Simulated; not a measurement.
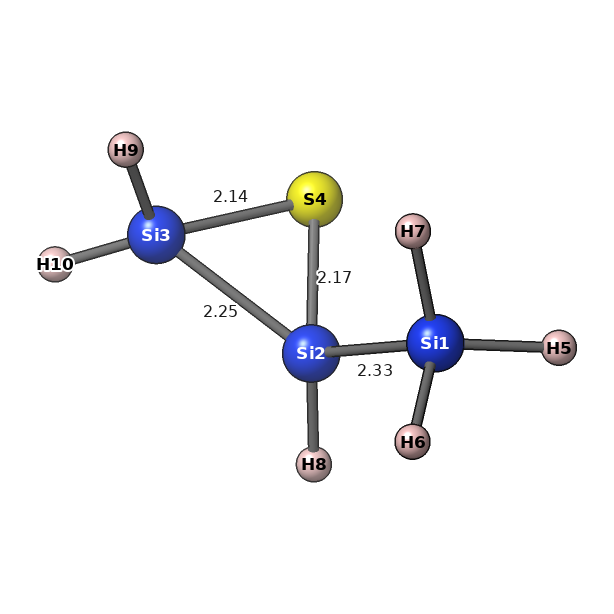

The numbers beside the sticks are distances in Å. Sticks don't show bond order. Computed geometry: PBE0-D4/def2-TZVP optimisation.

**Which of the marked bonds are single, double, triple or aromatic?**

Si1–Si2 single; Si2–Si3 single; Si2–S4 single; Si3–S4 single.

**Give the structure as SMILES.**

[SiH3][Si@H]1[SiH2]S1

Run time: the PBE0-D4/def2-TZVP relaxation behind this (10 atoms in its input) took 49 s of wall time on 2 threads of Arm Neoverse V1. The host was shared, so the time is rough. The program was a development build.
